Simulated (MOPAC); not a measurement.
**Run report: C$_{2}$H$_{7}$Si, single-point calculation**

- system: C$_{2}$H$_{7}$Si, multiplicity 2
- method: PM6-D3H4X, unrestricted, dispersion D3H4X, COSMO solvent dichloromethane (MOPAC 23.2.5)

The geometry comes from this level: GFN2-xTB.

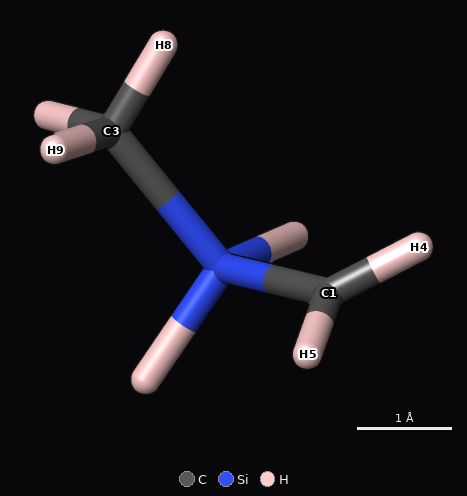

Figure 1. The input geometry (stick view, seen at an oblique angle; atoms are numbered from 1 in the order of the input).

The input (calc.mop)
```
EPS=8.93 1SCF UHF MULLIK PM6-D3H4X AUX(PRECISION=6) T=10M THREADS=1
C2H7Si charge 0

C
Si 1 r2
C 2 r3 1 a3
H 1 r4 2 a4 3 d4
H 1 r5 4 a5 2 d5
H 2 r6 1 a6 4 d6
H 2 r7 6 a7 1 d7
H 3 r8 2 a8 6 d8
H 3 r9 8 a9 2 d9
H 3 r10 8 a10 9 d10

r2 1.843398
r3 1.911636
a3 110.546500
r4 1.075978
a4 122.769900
d4 -89.632970
r5 1.075990
a5 114.411080
d5 -179.316160
r6 1.468973
a6 110.039500
d6 151.267680
r7 1.468978
a7 110.370480
d7 121.592830
r8 1.085703
a8 111.179360
d8 -179.938290
r9 1.085884
a9 107.834850
d9 122.106230
r10 1.085884
a10 107.903080
d10 116.295390
```

Machine: 1 thread of Intel Xeon @ 2.50GHz (Skylake/Cascade Lake), 64 GiB of memory available, shared host.

Run as:
```bash
mopac calc.mop
```

Log
```
MOPAC v23.2.5
PM6-D3H4X CALCULATION RESULTS

 *  PM6-D3H4   - CORRECT DISPERSION AND HYDROGEN BOND TERMS USING THE D3H4 METHOD
 *  UHF        - UNRESTRICTED HARTREE-FOCK CALCULATION
 *  EPS=8.93   - USE COSMO IMPLICIT SOLVATION MODEL
 *  1SCF       - DO 1 SCF AND THEN STOP
 *  THREADS=1  - MULTI-THREADING NOT USED
 *  AUX        - OUTPUT AUXILIARY INFORMATION
 *  MULLIK     - THE MULLIKEN ANALYSIS TO BE PERFORMED
EPS=8.93 1SCF UHF MULLIK PM6-D3H4X AUX(PRECISION=6) T=10M THREADS=1 SYMMETRY
 C2H7Si charge 0

  ATOM    CHEMICAL      BOND LENGTH      BOND ANGLE     TWIST ANGLE
 NUMBER    SYMBOL       (ANGSTROMS)      (DEGREES)       (DEGREES)
   (I)                     NA:I           NB:NA:I       NC:NB:NA:I       NA    NB    NC
     1       C          0.00000000       0.0000000       0.0000000        0     0     0
     2      Si          1.84339800  *    0.0000000       0.0000000        1     0     0
     3       C          1.91163600  *  110.5465000  *    0.0000000        2     1     0
     4       H          1.07597800  *  122.7699000  *  -89.6329700  *     1     2     3
     5       H          1.07599000  *  114.4110800  * -179.3161600  *     1     4     2
     6       H          1.46897300  *  110.0395000  *  151.2676800  *     2     1     4
     7       H          1.46897800  *  110.3704800  *  121.5928300  *     2     6     1
     8       H          1.08570300  *  111.1793600  * -179.9382900  *     3     2     6
     9       H          1.08588400  *  107.8348500  *  122.1062300  *     3     8     2
    10       H          1.08588400  *  107.9030800  *  116.2953900  *     3     8     9

          CARTESIAN COORDINATES

    NO.       ATOM           X           Y           Z

     1         C          0.0000      0.0000      0.0000
     2        Si          1.8434      0.0000      0.0000
     3         C          2.5143      1.7900      0.0000
     4         H         -0.5824      0.0058      0.9047
     5         H         -0.5831      0.0059     -0.9043
     6         H          2.3468     -0.6711     -1.2058
     7         H          2.3459     -0.6711      1.2062
     8         H          2.1734      2.3367      0.8739
     9         H          2.1846      2.3324     -0.8811
    10         H          3.6002      1.7934      0.0067

           Empirical Formula: C2 H7 Si  =    10 atoms

      MOLECULAR POINT GROUP   :   Cs

          UHF CALCULATION, NO. OF ALPHA ELECTRONS =   10
                           NO. OF BETA  ELECTRONS =    9

 -------------------------------------------------------------------------------
 EPS=8.93 1SCF UHF MULLIK PM6-D3H4X AUX(PRECISION=6) T=10M THREADS=1 SYMMETRY
 C2H7Si charge 0

     1SCF WAS SPECIFIED, SO BFGS WAS NOT USED
     SCF FIELD WAS ACHIEVED

                              PM6-D3H4X CALCULATION

          FINAL HEAT OF FORMATION =         18.06468 KCAL/MOL =      75.58263 KJ/MOL
          VAN DER WAALS AREA      =        111.45 SQUARE ANGSTROMS

          DIELECTRIC ENERGY       =         -0.03334 EV
          COSMO AREA              =        111.45 SQUARE ANGSTROMS
          COSMO VOLUME            =         99.27 CUBIC ANGSTROMS

          IONIZATION POTENTIAL    =          9.944653 EV
          ALPHA SOMO LUMO (EV)    =         -9.945  0.747
          BETA  SOMO LUMO (EV)    =        -10.726 -0.470
          NO. OF ALPHA ELECTRONS  =         10
          NO. OF BETA  ELECTRONS  =          9
          MOLECULAR WEIGHT        =         59.1628         POINT GROUP:  Cs

          MOLECULAR DIMENSIONS (Angstroms)

            Atom       Atom       Distance
            H    10    H     5     4.63950
            H     9    H     7     3.61131
            H     6    H     8     3.20348

          SCF CALCULATIONS        =          2

          WALL-CLOCK TIME         =      0.020 SECONDS
          COMPUTATION TIME        =      0.020 SECONDS

  ATOM    CHEMICAL      BOND LENGTH      BOND ANGLE     TWIST ANGLE
 NUMBER    SYMBOL       (ANGSTROMS)      (DEGREES)       (DEGREES)
   (I)                     NA:I           NB:NA:I       NC:NB:NA:I       NA    NB    NC
     1       C          0.00000000       0.0000000       0.0000000        0     0     0
     2      Si          1.84339800  *    0.0000000       0.0000000        1     0     0
     3       C          1.91163600  *  110.5465000  *    0.0000000        2     1     0
     4       H          1.07597800  *  122.7699000  *  -89.6329700  *     1     2     3
     5       H          1.07599000  *  114.4110800  * -179.3161600  *     1     4     2
     6       H          1.46897300  *  110.0395000  *  151.2676800  *     2     1     4
     7       H          1.46897800  *  110.3704800  *  121.5928300  *     2     6     1
     8       H          1.08570300  *  111.1793600  * -179.9382900  *     3     2     6
     9       H          1.08588400  *  107.8348500  *  122.1062300  *     3     8     2
    10       H          1.08588400  *  107.9030800  *  116.2953900  *     3     8     9

                             CARTESIAN COORDINATES

   1    C        0.000000000     0.000000000     0.000000000
   2   Si        1.843398000     0.000000000     0.000000000
   3    C        2.514320009     1.790032361     0.000000000
   4    H       -0.582390899     0.005795600     0.904718690
   5    H       -0.583114145     0.005901434    -0.904266303
   6    H        2.346767880    -0.671146843    -1.205845079
   7    H        2.345941018    -0.671105695     1.206218896
   8    H        2.173449652     2.336693361     0.873910839
   9    H        2.184586078     2.332394335    -0.881057935
  10    H        3.600177942     1.793384591     0.006735951

           Empirical Formula: C2 H7 Si  =    10 atoms

      MOLECULAR POINT GROUP   :   Cs

          ALPHA EIGENVALUES
 -24.82533 -23.27774 -17.07794 -14.49735 -13.69362 -13.62630 -11.47515 -11.06752
 -10.95961  -9.94465   0.74683   0.90476   1.58973   1.83286   2.16970   2.72540
   4.33078   4.72505   4.82418   6.13470   6.16366   6.16767   6.54621   7.33314

           BETA EIGENVALUES
 -24.79436 -22.88366 -17.01580 -14.26306 -13.65263 -13.53620 -11.05641 -11.05057
 -10.72625  -0.47011   0.88059   1.13391   1.57926   1.83456   2.69283   2.86508
   4.44549   4.76080   4.82516   6.15217   6.17344   6.37029   6.79025   7.33839

              NET ATOMIC CHARGES AND DIPOLE CONTRIBUTIONS

  ATOM NO.   TYPE          CHARGE      No. of ELECS.   s-Pop       p-Pop       d-Pop
    1          C          -0.501465        4.5015     1.18036     3.32110
    2         Si           0.343946        3.6561     1.17636     1.81371     0.66599
    3          C          -0.766582        4.7666     1.07842     3.68816
    4          H           0.163746        0.8363     0.83625
    5          H           0.163608        0.8364     0.83639
    6          H           0.013375        0.9866     0.98663
    7          H           0.013369        0.9866     0.98663
    8          H           0.188183        0.8118     0.81182
    9          H           0.188251        0.8117     0.81175
   10          H           0.193568        0.8064     0.80643
 DIPOLE           X         Y         Z       TOTAL
 POINT-CHG.     0.460    -0.780     0.000     0.905
 HYBRID        -0.779     1.076    -0.000     1.328
 SUM           -0.320     0.296     0.000     0.436

          ATOMIC ORBITAL ELECTRON POPULATIONS

     Atom    s        px        py        pz      x^2-y^2     xz        z^2       yz        xy
    1  C   1.18036   1.22934   0.94481   1.14695
    2 Si   1.17636   0.52546   0.55954   0.72871   0.15197   0.10372   0.12834   0.17043   0.11152
    3  C   1.07842   1.20376   1.29211   1.19230
    4  H   0.83625
    5  H   0.83639
    6  H   0.98663
    7  H   0.98663
    8  H   0.81182
    9  H   0.81175
   10  H   0.80643

                    (SZ)    =    0.500000
                    (S**2)  =    0.754335

          ATOMIC ORBITAL SPIN POPULATIONS

    Atom   Total    s     px     py     pz   x^2-y^2  xz     z^2    yz     xy
         Atomic
    1  C  1.0401  0.024  0.043  0.935  0.038
    2 Si  0.0116 -0.006 -0.021  0.002 -0.000 -0.005 -0.000  0.001 -0.000  0.042
    3  C  0.0147  0.004  0.003  0.007  0.001
    4  H -0.0334 -0.033
    5  H -0.0334 -0.033
    6  H  0.0003  0.000
    7  H  0.0003  0.000
    8  H -0.0002 -0.000
    9  H -0.0002 -0.000
   10  H  0.0004  0.000

           MULLIKEN POPULATION ANALYSIS

        MULLIKEN POPULATIONS AND CHARGES

      NO.  ATOM   POPULATION      CHARGE
        1    C     4.694209     -0.694209
        2   Si     3.429294      0.570706
        3    C     4.993183     -0.993183
        4    H     0.801820      0.198180
        5    H     0.801978      0.198022
        6    H     0.980203      0.019797
        7    H     0.980193      0.019807
        8    H     0.775074      0.224926
        9    H     0.775019      0.224981
       10    H     0.769027      0.230973

 *                    *
 * JOB ENDED NORMALLY *
 *                    *

 TOTAL JOB TIME:             0.03 SECONDS

 == MOPAC DONE ==
```

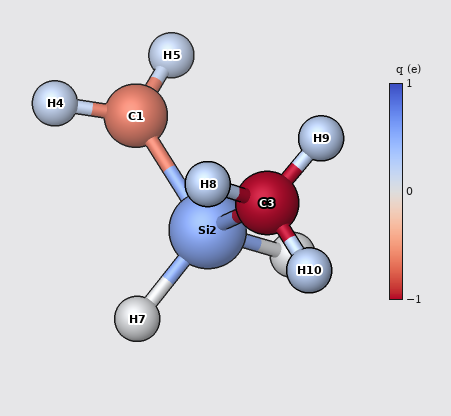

Figure 2. Mulliken charges, as the colour of each atom (ball-and-stick view, seen at a tilt; atoms are numbered from 1 in the order of the input). By element: C −0.99 to −0.69, Si +0.57 and H +0.02 to +0.23 e.

Summary

| quantity | value |
| --- | --- |
| outcome | converged |
| heat of formation | 18.06 kcal/mol |
| basis functions | 24 |
| ⟨S²⟩ | 0.754 |
| dipole moment | 0.44 D |
| peak memory | 0.12 GiB |

MOPAC's energies along a path are heats of formation.
